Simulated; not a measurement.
PtS₂ (slab)

```xyz
6
Lattice="3.5412 0.0000 0.0000 -1.7706 3.0668 0.0000 0.0000 0.0000 22.4678" Properties=species:S:1:pos:R:3 pbc="T T T"
Pt    0.0000    0.0000    5.7419
S     0.0000    2.0445    6.9839
S     1.7706    1.0223    4.5001
Pt   -0.5902    2.3853   11.9659
S     1.1804    1.3630   13.2077
S     2.9510    0.3408   10.7239
```

Theory: DFT PBE+D3(BJ), scalar-relativistic, plane waves, PAW.

The density is the valence pseudo-density of a PAW calculation; it isn't the true density close to the nuclei.

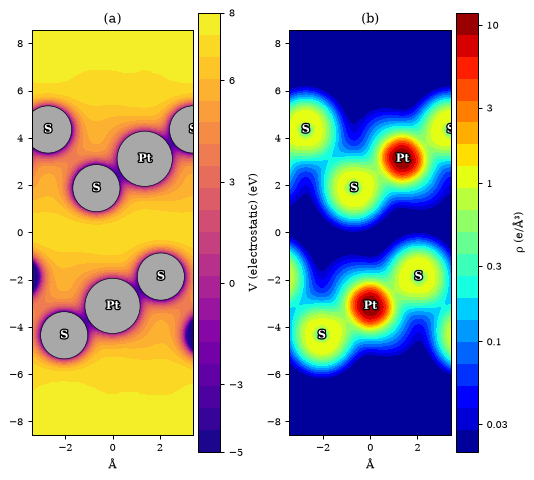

Figure 1. (a) electrostatic potential (local pseudopotential plus Hartree) felt by an electron; (b) valence electron density on the (110) plane of the calculation cell, a cut from vacuum to vacuum. Grey discs cover the atomic cores in the potential map.

What does the map show?

The plane passes through Pt and S nuclei. Pt–S (2.39 Å): the density is about 0.67 e/Å³ at the midpoint. The density dies away to nearly zero in the vacuum. Outside the cores the potential energy rises away from the atoms and is highest in the vacuum; its zero is arbitrary.

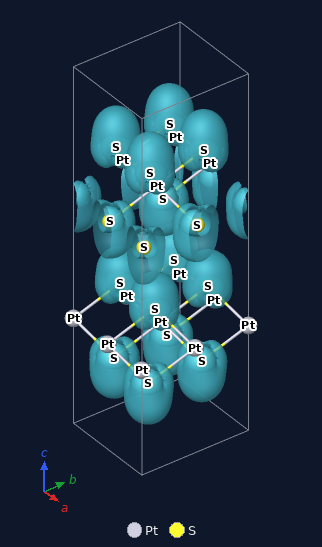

Figure 2. Isosurface of the electron localisation function at 0.75 (cyan), seen slightly off an axis. Only the valence region is drawn (cores and ρ < 0.01 e/Å³ removed). Sticks mark near contacts.

Where are the electrons localised?

At this value the surface marks out four regions wrapped around S (the valence shell of each), counted in one cell of 6 atoms. Counts are for one cell; the picture repeats the cell along the surface. Profiles from the grid: Pt–S (2.39 Å): the ELF peaks at about 0.90 in the valence shell of S, 0.8 Å from its nucleus, and is about 0.45 at the midpoint.

Does the calculation make it a metal, or give it a gap?

It is gapped, with a Kohn–Sham gap of 1.6 eV on the k-point mesh, an upper bound to the gap of this method.

The PBE+D3(BJ) single point behind this (6 atoms in its input) took 26 s on one thread of Arm Neoverse V2. The command was `dft run input.yaml --threads 1 --pin off --max-ram 3072MiB --backend cpu --events-out ev --progress --plain --runs-dir out`. The host was shared, so the time is rough. The program was a development build.
